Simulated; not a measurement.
AlBFH3O2 (SMILES B[O][Al]([OH])[F])

The calculation's input:

```
crystal:
  periodic: [false, false, false]
  atoms:
    - { symbol: B, position_ang: [-0.1913, 1.5326, 0.1147] }
    - { symbol: O, position_ang: [1.019, 0.8523, 0.2373] }
    - { symbol: Al, position_ang: [0.6164, -0.8595, -0.3134] }
    - { symbol: O, position_ang: [0.1389, -2.0867, 0.9196] }
    - { symbol: F, position_ang: [0.8361, -1.3303, -2.0478] }
    - { symbol: H, position_ang: [-0.9808, 1.6684, 1.0196] }
    - { symbol: H, position_ang: [-0.4637, 2.152, -0.8966] }
    - { symbol: H, position_ang: [1.05658, -2.45382, 1.19598] }
basis:
  gaussian: { orbitals: def2-SVP }
hamiltonian:
  xc: pbe
  dispersion: d4
relax:
  f_tol: 0.015
  max_steps: 40
output:
  orbitals: {}
```

Launched as:

```sh
dft run input.yaml --threads 1 --pin off --max-ram 2048MiB --backend cpu --events-out ev --progress --plain --runs-dir out
```

The fields are those of the relaxed geometry.

Computed with RKS PBE-D4/def2-SVP.

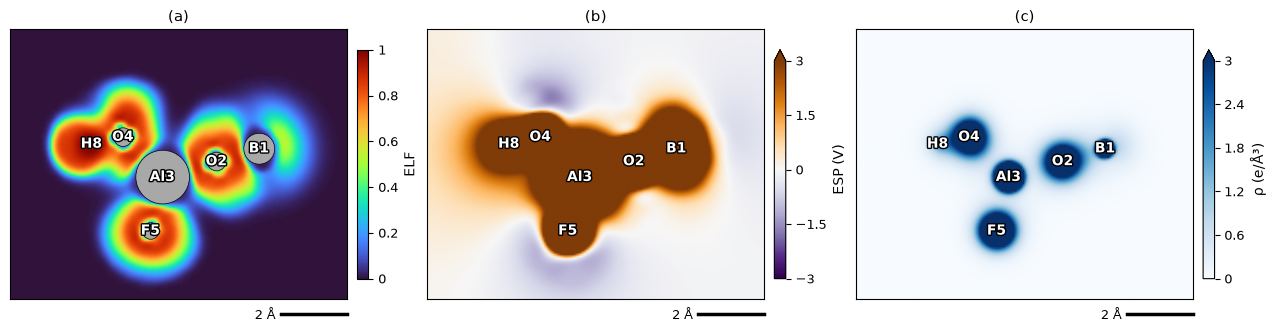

Figure 1. (a) ELF; (b) molecular electrostatic potential; (c) electron density on the plane of atoms O2, Al3 and O4. Grey discs cover the atomic cores in the ELF map.

Question: What do the fields say about this system?

Answer: The section cuts through B, O, Al, F and H sites.
B–O (1.35 Å): ρ at the midpoint is about 2.1 e/Å³; the ELF peaks at about 0.90 between the atoms (a polar covalent bond).
Al–F (1.67 Å): ρ at the midpoint is about 0.78 e/Å³; the ELF peaks at about 0.85 in the valence shell of F, 0.6 Å from its nucleus, and is about 0.25 at the midpoint.
Al–O (1.70 Å): ρ at the midpoint is about 0.8 e/Å³; the ELF peaks at about 0.90 in the valence shell of O, 0.6 Å from its nucleus, and is about 0.35 at the midpoint.
O–H (0.97 Å): ρ is about 3.6 e/Å³ halfway; the ELF climbs to about 1 towards the hydrogen, as it does in any bond to H; an ordinary covalent bond to hydrogen.
The ELF also peaks beside F5, O2 and O4, away from the bonds: lone-pair regions.
In this plane, outside the dense part of the molecule, the potential is most negative (−1.7 V) near O4.

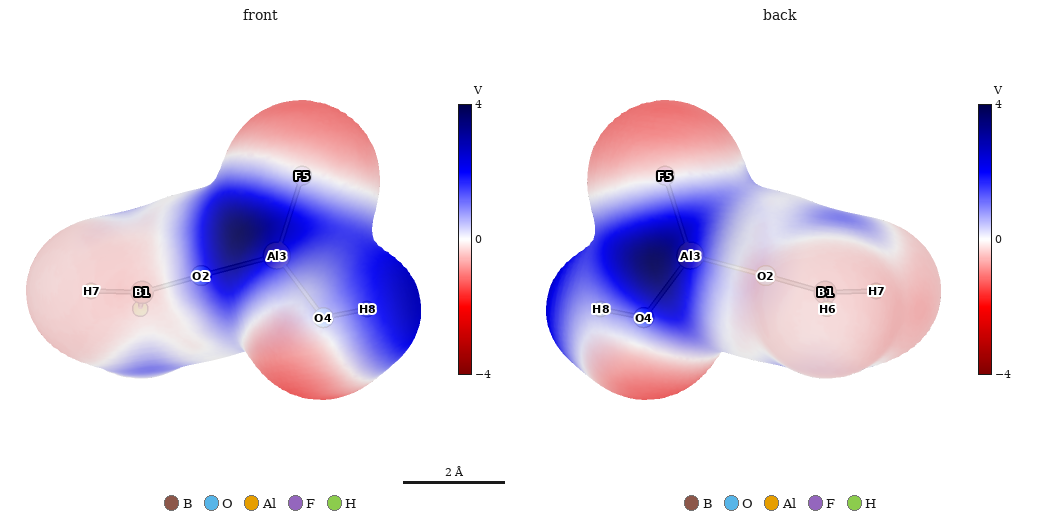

Figure 2. The molecular electrostatic potential painted on the density surface at 0.002 e/bohr³, seen from the front and from behind; the colour scale runs from red (negative) to blue (positive).

Question: Describe the electrostatic potential map.

Answer: The most negative region (about −1.2 V, or −28 kcal/mol for a unit charge) lies over O4, the most positive (about +3.8 V, or +88 kcal/mol for a unit charge) over Al3. O4 is a likely acceptor of a hydrogen bond.

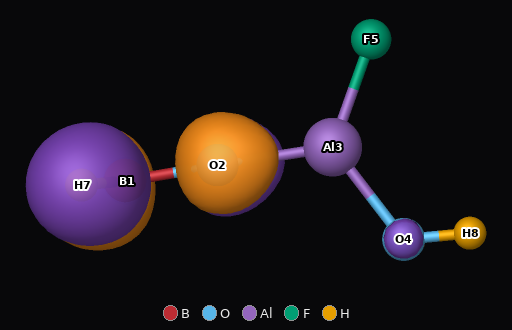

Figure 3. The HOMO at ±0.15 Å⁻³ᐟ² (orange and purple are the two phases), seen across its widest extent.

Question: Where does this orbital lie, and at what energy?

Answer: By Hirshfeld shares it lies mainly on O2 (about 35 %), B1 (about 25 %), H7 (about 20 %) and H6 (about 20 %). Its energy is −6.49 eV.

The PBE-D4/def2-SVP relaxation behind this (8 atoms in its input) took 31 s on one thread of Intel Xeon 6975P-C (Granite Rapids), with a peak memory of 0.16 GiB. The host was shared, so the time is rough. The program was a development build.
